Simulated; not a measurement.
# Li5SbO: one candidate of a structure search, part 2 of 2

The task: take a trial cell of Li5SbO to zero force and stress.

DFT PBE, scalar-relativistic, plane waves, PAW. Earlier steps stand in the parts before.

## (4) Full relaxation

The end of the coarse run is made exact in the group found at a tolerance of 0.06 Å and reduced to its primitive cell.

File input.yaml:

```yaml
crystal:
  lattice:
    - [4.6316488254, 0.0, 0.0]
    - [0.0, 4.6316488254, 0.0]
    - [0.0, 0.0, 5.5996029188]
  atoms:
    - { symbol: Li, position: [0.0, 0.5, 0.246253289] }
    - { symbol: Li, position: [0.5, 0.0, 0.246253289] }
    - { symbol: Li, position: [0.0, 0.5, 0.753746711] }
    - { symbol: Li, position: [0.5, 0.0, 0.753746711] }
    - { symbol: Li, position: [0.5, 0.5, 0.5] }
    - { symbol: Sb, position: [0.0, 0.0, 0.0] }
    - { symbol: O, position: [0.0, 0.0, 0.5] }
basis:
  ecutwfc: 420
kpoints:
  mp_grid: { grid: [8, 8, 8] }
hamiltonian:
  xc: pbe
scf:
  occupations: { method: gaussian, width: 0.1 }
output:
  forces: true
  stress: true
  eigenvalues: true
relax:
  adjacent_minimum: "off"
  f_tol: 0.01
  max_steps: 80
  cell: { stress_tol: 0.05 }
```

Run with:

```
$ dft run input.yaml --threads 1 --pin off --max-ram 2048MiB --backend cpu --events-out ev --progress --plain --runs-dir out
```

Standard output:

```text
Warning: RAYON_NUM_THREADS=1 ignored (pool sized by the plan → 1); use --threads N
[... 10 set-up lines as earlier in the session ...]
Crystal: 7 atoms, lattice volume = 120.124 Å³
Basis set: ecut = 420 eV, 2347 PW (Γ), exchange–correlation on 64×64×80 points (8 copies of the dense FFT grid, shifted against one another)
Bands: 25, of which v1, the nominal top of the filled ones, is band 18 counted from 1 (17 counted from 0)
[... 1 set-up line as earlier in the session ...]
Space group: P4/mmm (ITA 123), of the structure as read, at distance tolerance 4.9e-5 Å
k-points: 75 of 512
[... 10 set-up lines as earlier in the session ...]
SCF iter   1: F=—  HF=-8074.966194 eV  |F-HF|=—  |Δ(HF+E_count)|=         —  Δρ=6.02e-3  dr2=6.42e-2  ethr=1.77e-3  ⟨swp⟩=7.7  Hψ=9772  notcnv=0
preconditioner: auto → Kerker (q_TF=auto, 2.232 Å⁻¹)  [metal: Δε(μ)=0.025 eV  Ē_g=6.276 eV  σ=0.100 eV  W_gap=0.14  n_scr=26 (ndim 8)  ℏωp=12.7 eV  f_vac=0.000  D(μ)=1.17/eV (n_scr^D=2)]
SCF iter   2: F=—  HF=-8074.959743 eV  |F-HF|=—  |Δ(HF+E_count)|=   6.45e-3  Δρ=2.89e-3  dr2=2.04e-2  ethr=1.78e-4  ⟨swp⟩=1.0  Hψ=2475  notcnv=0  defer=1
SCF iter   3: F=—  HF=-8074.957246 eV  |F-HF|=—  |Δ(HF+E_count)|=   2.50e-3  Δρ=7.68e-4  dr2=2.13e-3  ethr=5.67e-5  ⟨swp⟩=1.8  Hψ=1908  notcnv=0  defer=2
SCF iter   4: F=—  HF=-8074.956818 eV  |F-HF|=—  |Δ(HF+E_count)|=   4.28e-4  Δρ=3.11e-4  dr2=3.63e-4  ethr=5.93e-6  ⟨swp⟩=2.1  Hψ=2646  notcnv=0  defer=2
SCF iter   5: F=—  HF=-8074.956715 eV  |F-HF|=—  |Δ(HF+E_count)|=   1.03e-4  Δρ=1.09e-4  dr2=3.26e-5  ethr=1.01e-6  ⟨swp⟩=2.0  Hψ=2237  notcnv=0  defer=2
SCF iter   6: F=—  HF=-8074.956642 eV  |F-HF|=—  |Δ(HF+E_count)|=   7.31e-5  Δρ=2.70e-5  dr2=1.91e-6  ethr=9.07e-8  ⟨swp⟩=2.1  Hψ=2236  notcnv=0  defer=2
SCF iter   7: F=—  HF=-8074.956642 eV  |F-HF|=—  |Δ(HF+E_count)|=   1.53e-7  Δρ=8.86e-6  dr2=2.52e-7  ethr=5.32e-9  ⟨swp⟩=2.6  Hψ=2807  notcnv=0  defer=2
SCF iter   8: F=-8074.956642 eV  HF=-8074.956642 eV  |F-HF|=3.04e-9  |Δ(HF+E_count)|=   2.44e-8  Δρ=2.27e-6  dr2=1.57e-8  ethr=2.78e-10  ⟨swp⟩=8.6  Hψ=7896  notcnv=0
SCF 1 converged in 8 iterations: F = -8074.956642 eV  dr2 = 1.57e-8
relax step   1: F+E_penalty+E_count = -8074.95664195 eV  Δ(F+E_penalty+E_count) = +0.000e0 eV  max|allowed force component| = 3.471e-4 eV/Å  Δτ_max = 0.0000 Å  P = -0.033 GPa  Ω = 120.124 Å³  (8 SCF iters, dr2 threshold 1.00e-7 eV, accepted)
Crystal: 7 atoms, lattice volume = 119.810 Å³
Basis set: ecut = 420 eV, 2363 PW (Γ), exchange–correlation on 64×64×80 points (8 copies of the dense FFT grid, shifted against one another)
[... 2 set-up lines as earlier in the session ...]
iter 1 solved again at ethr=1.59e-5 eV; its pass at ethr=3.10e-3 eV (dr2=5.72e-3 eV) is discarded
SCF iter   1: F=—  HF=-8074.968949 eV  |F-HF|=—  |Δ(HF+E_count)|=         —  Δρ=1.47e-3  dr2=5.58e-3  ethr=1.59e-5  ⟨swp⟩=1.7  Hψ=10580  notcnv=0
preconditioner: auto → Kerker (q_TF=auto, 2.233 Å⁻¹)  [metal: Δε(μ)=0.005 eV  Ē_g=6.321 eV  σ=0.100 eV  W_gap=0.03  n_scr=28 (ndim 8)  ℏωp=12.7 eV  f_vac=0.000  D(μ)=1.13/eV (n_scr^D=2)]
SCF iter   2: F=—  HF=-8074.968170 eV  |F-HF|=—  |Δ(HF+E_count)|=   7.79e-4  Δρ=8.72e-4  dr2=2.61e-3  ethr=1.55e-5  ⟨swp⟩=1.0  Hψ=1875  notcnv=0
SCF iter   3: F=—  HF=-8074.967492 eV  |F-HF|=—  |Δ(HF+E_count)|=   6.78e-4  Δρ=1.67e-4  dr2=8.23e-5  ethr=7.26e-6  ⟨swp⟩=2.1  Hψ=2183  notcnv=0
SCF iter   4: F=—  HF=-8074.967393 eV  |F-HF|=—  |Δ(HF+E_count)|=   9.94e-5  Δρ=5.15e-5  dr2=1.01e-5  ethr=2.29e-7  ⟨swp⟩=1.8  Hψ=2197  notcnv=0
iter 5 did not close the SCF: its close was put off for the readings that it lacked (scf_convergence_deferred on its scf_iter line)
SCF iter   5: F=-8074.967389 eV  HF=-8074.967390 eV  |F-HF|=4.42e-7  |Δ(HF+E_count)|=   3.04e-6  Δρ=1.37e-5  dr2=6.68e-7  ethr=2.80e-8  ⟨swp⟩=2.0  Hψ=2396  notcnv=0
SCF iter   6: F=-8074.967390 eV  HF=-8074.967390 eV  |F-HF|=5.40e-8  |Δ(HF+E_count)|=   1.98e-7  Δρ=6.25e-6  dr2=9.98e-8  ethr=1.85e-9  ⟨swp⟩=2.9  Hψ=6826  notcnv=0
the search or the solves at the SCF's close seem to have found levels that the self-consistency loop had missed (the run counts 1). By its estimate they hold under 1e-12 electrons; where the run keeps them, the occupations were computed again with them
SCF 2 converged in 6 iterations: F = -8074.967390 eV  dr2 = 9.98e-8
relax step   2: F+E_penalty+E_count = -8074.96738964 eV  Δ(F+E_penalty+E_count) = -1.075e-2 eV  max|allowed force component| = 5.335e-3 eV/Å  Δτ_max = 0.0017 Å  P = +0.051 GPa  Ω = 119.810 Å³  energy of the carried Pulay correction = +2.199e-4 eV  (6 SCF iters, dr2 threshold 7.00e-7 eV, accepted)
Crystal: 7 atoms, lattice volume = 120.076 Å³
iter 1 solved again at ethr=1.64e-5 eV; its pass at ethr=3.10e-3 eV (dr2=5.91e-3 eV) is discarded
SCF iter   1: F=—  HF=-8074.972510 eV  |F-HF|=—  |Δ(HF+E_count)|=         —  Δρ=1.69e-3  dr2=5.79e-3  ethr=1.64e-5  ⟨swp⟩=1.6  Hψ=10646  notcnv=0
preconditioner: auto → Kerker (q_TF=auto, 2.232 Å⁻¹)  [metal: Δε(μ)=0.016 eV  Ē_g=6.308 eV  σ=0.100 eV  W_gap=0.09  n_scr=20 (ndim 8)  ℏωp=12.7 eV  f_vac=0.000  D(μ)=1.38/eV (n_scr^D=6)]
SCF iter   2: F=—  HF=-8074.971696 eV  |F-HF|=—  |Δ(HF+E_count)|=   8.14e-4  Δρ=9.17e-4  dr2=2.28e-3  ethr=1.61e-5  ⟨swp⟩=1.0  Hψ=1875  notcnv=0
SCF iter   3: F=—  HF=-8074.971129 eV  |F-HF|=—  |Δ(HF+E_count)|=   5.68e-4  Δρ=1.68e-4  dr2=6.32e-5  ethr=6.34e-6  ⟨swp⟩=2.0  Hψ=2133  notcnv=0
SCF iter   4: F=—  HF=-8074.971035 eV  |F-HF|=—  |Δ(HF+E_count)|=   9.41e-5  Δρ=5.09e-5  dr2=5.32e-6  ethr=1.75e-7  ⟨swp⟩=2.1  Hψ=2298  notcnv=0
iter 5 did not close the SCF: its close was put off for the readings that it lacked (scf_convergence_deferred on its scf_iter line)
SCF iter   5: F=-8074.971034 eV  HF=-8074.971034 eV  |F-HF|=2.11e-7  |Δ(HF+E_count)|=   5.29e-7  Δρ=1.30e-5  dr2=4.67e-7  ethr=1.48e-8  ⟨swp⟩=2.3  Hψ=2549  notcnv=0
SCF iter   6: F=-8074.971034 eV  HF=-8074.971034 eV  |F-HF|=3.86e-8  |Δ(HF+E_count)|=   9.81e-8  Δρ=5.90e-6  dr2=7.88e-8  ethr=1.30e-9  ⟨swp⟩=2.8  Hψ=6546  notcnv=0
SCF 3 converged in 6 iterations: F = -8074.971034 eV  dr2 = 7.88e-8
relax step   3: F+E_penalty+E_count = -8074.97103398 eV  Δ(F+E_penalty+E_count) = -3.644e-3 eV  max|allowed force component| = 2.436e-2 eV/Å  Δτ_max = 0.0062 Å  P = -0.039 GPa  Ω = 120.076 Å³  energy of the carried Pulay correction = +4.870e-5 eV  (6 SCF iters, dr2 threshold 4.77e-7 eV, accepted)
[... from here on, the SCF cycles and remarks between the steps are left out ...]
relax step   4: F+E_penalty+E_count = -8074.97058514 eV  Δ(F+E_penalty+E_count) = +4.488e-4 eV  max|allowed force component| = 4.114e-2 eV/Å  Δτ_max = 0.0199 Å  P = +0.016 GPa  Ω = 120.224 Å³  energy of the carried Pulay correction = -4.635e-5 eV  (8 SCF iters, dr2 threshold 3.71e-8 eV, rejected (line search))
relax step   5: F+E_penalty+E_count = -8074.97165990 eV  Δ(F+E_penalty+E_count) = -6.259e-4 eV  max|allowed force component| = 5.625e-4 eV/Å  Δτ_max = 0.0072 Å  P = -0.007 GPa  Ω = 120.075 Å³  energy of the carried Pulay correction = +5.158e-5 eV  (10 SCF iters, accepted)
relax step   6: F+E_penalty+E_count = -8074.97170870 eV  Δ(F+E_penalty+E_count) = -4.880e-5 eV  max|allowed force component| = 7.202e-4 eV/Å  Δτ_max = 0.0006 Å  P = +0.001 GPa  Ω = 120.063 Å³  energy of the carried Pulay correction = +6.062e-5 eV  (9 SCF iters, accepted)
relax step   7: F+E_penalty+E_count = -8074.97301274 eV  Δ(F+E_penalty+E_count) = -1.304e-3 eV  max|allowed force component| = 7.839e-4 eV/Å  Δτ_max = 0.0000 Å  P = +0.014 GPa  Ω = 120.063 Å³  stress off target by 8.97e-2 GPa  SCF on the basis re-selected at this cell (its energy is not comparable with the rows above)  (7 SCF iters)
relax step   8: F+E_penalty+E_count = -8074.97329879 eV  Δ(F+E_penalty+E_count) = -2.860e-4 eV  max|allowed force component| = 1.936e-4 eV/Å  Δτ_max = 0.0010 Å  P = +0.009 GPa  Ω = 120.144 Å³  energy of the carried Pulay correction = -6.653e-5 eV  (7 SCF iters, dr2 threshold 2.01e-8 eV, accepted)
relax step   9: F+E_penalty+E_count = -8074.97331555 eV  Δ(F+E_penalty+E_count) = -1.676e-5 eV  max|allowed force component| = 3.543e-4 eV/Å  Δτ_max = 0.0007 Å  P = +0.003 GPa  Ω = 120.199 Å³  energy of the carried Pulay correction = -1.102e-4 eV  (9 SCF iters, accepted)
relax step  10: F+E_penalty+E_count = -8074.97330120 eV  Δ(F+E_penalty+E_count) = +1.435e-5 eV  max|allowed force component| = 2.047e-4 eV/Å  Δτ_max = 0.0005 Å  P = +0.000 GPa  Ω = 120.230 Å³  energy of the carried Pulay correction = -1.340e-4 eV  (8 SCF iters, accepted)
iter 1 solved again at ethr=5.64e-7 eV; its pass at ethr=3.10e-3 eV (dr2=2.03e-4 eV) is discarded
SCF iter   1: F=—  HF=-8074.973609 eV  |F-HF|=—  |Δ(HF+E_count)|=         —  Δρ=4.98e-5  dr2=2.49e-7  ethr=5.64e-7  ⟨swp⟩=2.9  Hψ=13899  notcnv=0
eigensolver tolerance schedule: the retry pair's looser diagonalisation over-reported the residual by 813.06 of it (diagonalisation noise at 0.17 of the residual, at the tolerance the schedule requests for it); recorded, not acted on — ethr = c·dr2/N_el stays at c = 1.0e-1
preconditioner: auto → Kerker (q_TF=auto, 2.232 Å⁻¹)  [metal: Δε(μ)=0.038 eV  Ē_g=6.277 eV  σ=0.100 eV  W_gap=0.20  n_scr=20 (ndim 8)  ℏωp=12.7 eV  f_vac=0.000  D(μ)=1.75/eV (n_scr^D=6)]
SCF iter   2: F=—  HF=-8074.973543 eV  |F-HF|=—  |Δ(HF+E_count)|=   6.62e-5  Δρ=2.52e-5  dr2=5.39e-8  ethr=6.93e-10  ⟨swp⟩=2.3  Hψ=3305  notcnv=0
SCF iter   3: F=—  HF=-8074.973547 eV  |F-HF|=—  |Δ(HF+E_count)|=   4.02e-6  Δρ=2.21e-6  dr2=1.98e-9  ethr=1.50e-10  ⟨swp⟩=2.0  Hψ=2466  notcnv=0
SCF iter   4: F=—  HF=-8074.973547 eV  |F-HF|=—  |Δ(HF+E_count)|=   1.86e-8  Δρ=5.16e-7  dr2=3.74e-10  ethr=5.50e-12  ⟨swp⟩=2.5  Hψ=3128  notcnv=0
iter 5 did not close the SCF: its close was put off for the readings that it lacked (scf_convergence_deferred on its scf_iter line)
SCF iter   5: F=-8074.973547 eV  HF=-8074.973547 eV  |F-HF|=3.27e-11  |Δ(HF+E_count)|=  1.26e-10  Δρ=1.41e-7  dr2=6.84e-11  ethr=1.04e-12  ⟨swp⟩=1.5  Hψ=1960  notcnv=0
SCF iter   6: F=-8074.973547 eV  HF=-8074.973547 eV  |F-HF|=7.28e-12  |Δ(HF+E_count)|=  1.09e-11  Δρ=5.60e-8  dr2=1.43e-11  ethr=1.00e-12  ⟨swp⟩=3.0  Hψ=5977  notcnv=0
SCF 11 converged in 6 iterations: F = -8074.973547 eV  dr2 = 1.43e-11
relax step  11: F+E_penalty+E_count = -8074.97354677 eV  Δ(F+E_penalty+E_count) = -2.456e-4 eV  max|allowed force component| = 1.819e-4 eV/Å  Δτ_max = 0.0000 Å  P = +0.003 GPa  Ω = 120.230 Å³  stress off target by 2.11e-2 GPa  SCF on the basis re-selected at this cell (its energy is not comparable with the rows above)  (6 SCF iters)
basis re-selected at this cell: Δ(F+E_penalty+E_count) = -2.456e-4 eV, ΔP = +0.002 GPa vs the last step (what re-selecting the basis moved, of the pressure what is left beyond the Pulay correction that the steps carried, after the strain that the cell walked since its last selection, with what the two solves' SCF thresholds leave and, on support functions, any second-order correction that the steps lacked; it is no measure of the basis error at this ecutwfc). This SCF's stress stands 2.11e-2 GPa from its target on what of the cell is left free (relax.cell.stress_tol is 5.00e-2 GPa) and its largest allowed force component is 1.82e-4 eV/Å (relax.f_tol is 1.00e-2 eV/Å): within both
SCF converged after 6 iterations
Free energy (F): -8074.973547 eV
Harris-Foulkes:  -8074.973547 eV  (|F-HF|=7.28e-12)
Internal energy: -8074.964815 eV  (E = F + TS)
E sigma→0 (E₀):  -8074.969181 eV
Entropy (-TS):   -0.008731 eV (-1.247 meV/atom)
Fermi energy:    4.072545 eV
--- Per-component energies (eV) ---
  E_band       = -684.132941
  E_kinetic    = 486.159832
  E_local      = -3097.626746  (includes V_loc(G=0)·N_el)
  E_nonlocal   = 244.962216
  E_hartree    = 1266.731575
  E_xc         = -264.389376
  E_vxc        = -257.588782  (∫ρ·V_xc dr)
  E_paw        = -4837.883570  (= ΣΔE_a)
  E_vpaw       = -593.504915  (= ΣTr[D̂ρ^β])
  E_aug_tail   = 0.002284  (compensation charges beyond the density's cutoff)
  E_ewald      = -1872.921030
  E_smearing   = -0.008731  (= −TS)
  E_closure    = 0.000000  (closes the sum)
  Σ components = -8074.973547   (vs F -8074.973547, Δ=0.00e0)
--- Forces (eV/Å), atoms counted from 1 ---
  atom   1  Li     0.00000000     0.00000000    -0.00018188
  atom   2  Li     0.00000000     0.00000000    -0.00018188
  atom   3  Li     0.00000000     0.00000000     0.00018188
  atom   4  Li     0.00000000     0.00000000     0.00018188
  atom   5  Li    -0.00000000     0.00000000     0.00000000
  atom   6  Sb    -0.00000000    -0.00000000     0.00000000
  atom   7  O     -0.00000000    -0.00000000     0.00000000
  max |Σ_I F_I| component: 6.94e-18 eV/Å
--- Stress (GPa, compression-positive) ---
       -0.006345       0.000000       0.000000
        0.000000      -0.006345       0.000000
        0.000000       0.000000       0.021139
  P = ⅓ Tr σ = 0.0028 GPa (0.028 kbar)
--- Band table (eV; the first three rows and the last of 75) ---
  k-point 0: bands = ["-43.9629", "-42.4953", "-42.4876", "-42.4856", "-42.4781", "-24.2272", "-24.2084", "-24.2084", "-24.0624", "-24.0330", "-12.8449", "-4.9246", "0.0715", "1.0301", "1.0301", "2.8182", "3.3454", "3.3454", "4.5399", "6.3652", "7.2975", "7.6380", "7.7233", "7.7233", "8.0737"]
  k-point 1: bands = ["-43.9629", "-42.4949", "-42.4873", "-42.4859", "-42.4784", "-24.2271", "-24.2084", "-24.2084", "-24.0624", "-24.0330", "-12.8443", "-4.9546", "0.2069", "1.0616", "1.0616", "2.7829", "3.2757", "3.2757", "4.4324", "6.3292", "7.3738", "7.3968", "7.3968", "7.6411", "8.3371"]
  k-point 2: bands = ["-43.9629", "-42.4940", "-42.4869", "-42.4863", "-42.4794", "-24.2270", "-24.2084", "-24.2084", "-24.0624", "-24.0330", "-12.8428", "-5.0242", "0.5810", "1.1454", "1.1454", "2.6167", "3.1026", "3.1026", "4.3119", "5.9512", "7.1094", "7.1094", "7.6489", "7.8286", "8.3339"]
  k-point 74: bands = ["-43.9625", "-42.4876", "-42.4876", "-42.4856", "-42.4856", "-24.2254", "-24.2076", "-24.2076", "-24.0595", "-24.0342", "-12.8206", "-4.6666", "0.7846", "0.7846", "1.5682", "1.5682", "1.8586", "2.8035", "3.4261", "3.7283", "6.3381", "6.3381", "10.7521", "11.0230", "11.0230"]
--- Relaxed structure (9 steps of the walk, 8 accepted, 2 SCFs on fresh bases) ---
  F+E_penalty+E_count = -8074.97354677 eV   max|allowed force component| = 1.819e-4 eV/Å   (the final SCF, on the basis selected at the relaxed cell)
  cell:  # Å, volume = 120.2298 Å³
    - [4.5179012810685375, 6.32753652466275e-34, 0.0]
    - [6.32753652466275e-34, 4.5179012810685375, 0.0]
    - [0.0, 0.0, 5.890318621422646]
  atoms:
    - { symbol: Li, position: [1.6765044412305224e-35, 0.49999999999999994, 0.24527740464655082] }
    - { symbol: Li, position: [0.49999999999999994, -1.4618654643255747e-36, 0.24527740464655082] }
    - { symbol: Li, position: [-3.2949983481624004e-36, 0.49999999999999994, 0.7547225953534491] }
    - { symbol: Li, position: [0.49999999999999994, -1.4618654643255747e-36, 0.7547225953534491] }
    - { symbol: Li, position: [0.49999999999999994, 0.49999999999999994, 0.49999999999999994] }
    - { symbol: Sb, position: [1.5790467436088159e-35, 1.786724456397925e-36, -2.7660179996116325e-21] }
    - { symbol: O, position: [-1.58948863978257e-36, 1.2994359682894e-36, 0.49999999999999994] }
```

Wall time 2 min (1 thread of Arm Neoverse V2, shared host); peak memory 0.49 GiB.

The steps of the relaxation:

```
step  E - E(step 1) (eV/cell)  largest force component (eV/Å)  pressure (GPa)  volume (Å³)
   1                   0.0000                          0.0003           -0.03       120.12
   2                  -0.0107                          0.0053            0.05       119.81
   3                  -0.0144                          0.0244           -0.04       120.08
   4                  -0.0139                          0.0411            0.02       120.22
   5                  -0.0150                          0.0006           -0.01       120.08
   6                  -0.0151                          0.0007            0.00       120.06
   7                  -0.0164                          0.0008            0.01       120.06
   8                  -0.0167                          0.0002            0.01       120.14
   9                  -0.0167                          0.0004            0.00       120.20
  10                  -0.0167                          0.0002            0.00       120.23
  11                  -0.0169                          0.0002            0.00       120.23
```

Step 1 is the start. Steps 7, 11 each repeat the geometry before them on a plane-wave basis chosen anew, so the energy can jump there without any move. Step 4 was tried and not accepted.

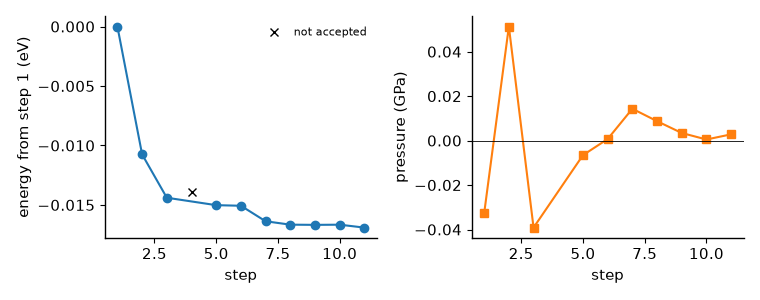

Energy and pressure along the relaxation.

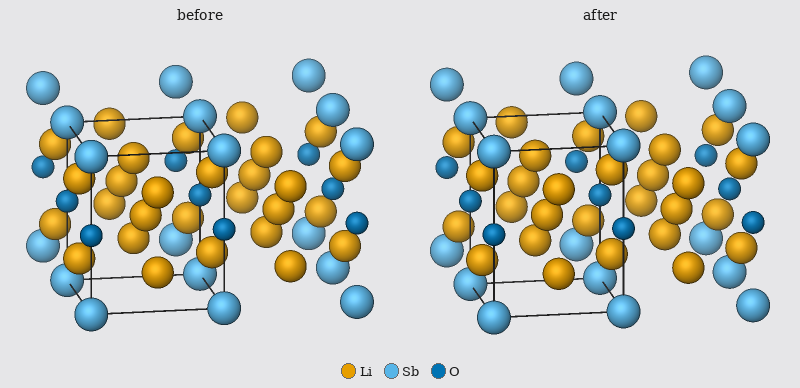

The structure before (left) and after (right) the relaxation, drawn at the same scale.

|  | before | after | change |
| --- | --- | --- | --- |
| a (Å) | 4.632 | 4.518 | -2.5 % |
| b (Å) | 4.632 | 4.518 | -2.5 % |
| c (Å) | 5.600 | 5.890 | +5.2 % |
| volume (Å³/atom) | 17.16 | 17.18 | +0.1 % |
| shortest distance (Å) | 2.695 | 2.681 | -0.5 % |
| space group (0.01 Å) | P4/mmm | P4/mmm | same |

Forces and stress were held to the start's 16 operations: a distortion of lower symmetry was not tested.

## (5) Variant: preconditioner none

input.yaml, as its differences from that of step 4:

```diff
@@ -21,6 +21,7 @@
   occupations: { method: gaussian, width: 0.1 }
+  mixing: { preconditioner: none }
 output:
   forces: true
+  eigenvalues: true
   stress: true
-  eigenvalues: true
 relax:
```

Run with:

```
$ dft run input.yaml --threads 1 --pin off --max-ram 2048MiB --backend cpu --events-out ev --progress --plain --runs-dir out
```

Standard output (excerpt; [...] marks lines left out):

```text
Warning: RAYON_NUM_THREADS=1 ignored (pool sized by the plan → 1); use --threads N
[...]
[... 5 set-up lines as earlier in the session ...]
[...]
Crystal: 7 atoms, lattice volume = 120.124 Å³
Basis set: ecut = 420 eV, 2347 PW (Γ), exchange–correlation on 64×64×80 points (8 copies of the dense FFT grid, shifted against one another)
Bands: 25, of which v1, the nominal top of the filled ones, is band 18 counted from 1 (17 counted from 0)
[... 2 set-up lines as earlier in the session ...]
k-points: 75 of 512
[...]
--- Band table (eV; the first three rows and the last of 75) ---
[... band rows left out ...]
[...]
--- Relaxed structure (9 steps of the walk, 8 accepted, 2 SCFs on fresh bases) ---
  F+E_penalty+E_count = -8074.97354661 eV   max|allowed force component| = 1.917e-4 eV/Å   (the final SCF, on the basis selected at the relaxed cell)
  cell:  # Å, volume = 120.2302 Å³
    - [4.5178976286738814, -1.0621222023541045e-33, 0.0]
    - [-9.039337892375357e-34, 4.5178976286738814, 0.0]
    - [0.0, 0.0, 5.890344925449679]
  atoms:
    - { symbol: Li, position: [1.5094341024504542e-35, 0.5, 0.24527760401546492] }
    - { symbol: Li, position: [0.5, -1.5227765253393341e-37, 0.24527760401546492] }
    - { symbol: Li, position: [1.5622236886622118e-35, 0.5, 0.7547223959845352] }
    - { symbol: Li, position: [0.5, 1.1471583157554877e-36, 0.7547223959845352] }
    - { symbol: Li, position: [0.5, 0.5, 0.49999999999999994] }
    - { symbol: Sb, position: [-2.5698666694294827e-36, -1.1167027852487033e-37, 6.500142299087337e-20] }
    - { symbol: O, position: [3.437124157194062e-37, -1.4212580903165314e-37, 0.49999999999999994] }
```

Run time: 2.1 min. Hardware: 1 thread of Arm Neoverse V2, shared host; peak memory 0.48 GiB.

```csv
run,ending,energy change,pressure (GPa),gap (eV),force (eV/Å),cycles,time
step 4,converged,0,0.0,0.00,0.00,-,2 min
variant,converged,0.0 meV/atom,0.0,0.00,0.00,-,2.1 min
```

With the changed mixing the energy agrees within 0.5 meV/atom.

## (6) Summary of results

The summary covers parts 1 to 2. Changes of volume or cell count from the first structure of part 1.

```
                                                              quantity                                                                      value
                                symmetry at the end (tolerance 0.05 Å)                                               space group P4/mmm (No. 123)
                                                     conventional cell  a = 4.518 Å, b = 4.518 Å, c = 5.890 Å, α = 90.00°, β = 90.00°, γ = 90.00°
                                                                volume                                                              17.18 Å³/atom
energy over the elements (uncorrected; H, N, O, F and Cl as molecules)                                                              -0.30 eV/atom
                                                       gap on the mesh                                                               none (metal)
```

In words: The space group P4/mmm (No. 123) is kept, and the volume per atom grows by 10.7 % from the first guess. A negative formation energy is needed for stability but isn't enough; other structures and compounds were not set against it here. No finished test with a distortion of lower symmetry is shown, so the end may be a saddle point. Spin-orbit coupling is left out for Sb.
